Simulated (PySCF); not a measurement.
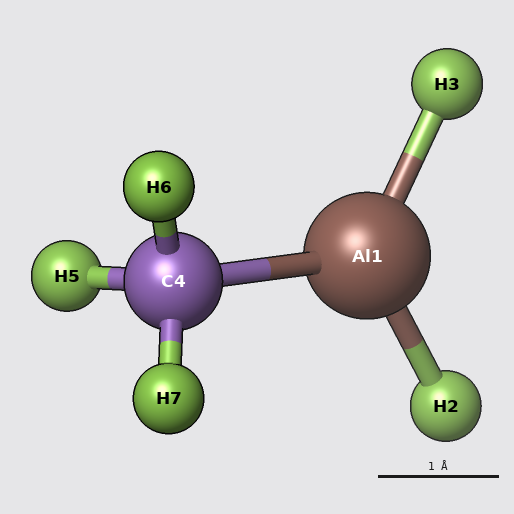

Orthographic view with a scale bar. The geometry was computed by an optimisation with PBE0-D3(BJ)/def2-SVP. No frequency run is at hand to confirm it as a minimum.

Reconstruct the coordinates (Å) as seen: x to the right, y up, z towards the viewer, origin at the mean of the atomic positions.

```xyz
7
CH5Al
Al   0.89   0.12  -0.57
H    1.54  -1.14  -1.30
H    1.55   1.55  -0.76
C   -0.73  -0.10   0.51
H   -1.62  -0.05  -0.15
H   -0.85   0.69   1.26
H   -0.77  -1.08   1.02
```

The PBE0-D3(BJ)/def2-SVP geometry optimisation behind this (7 atoms in its input) took 4.3 s (wall time) on one thread (processor not recorded).
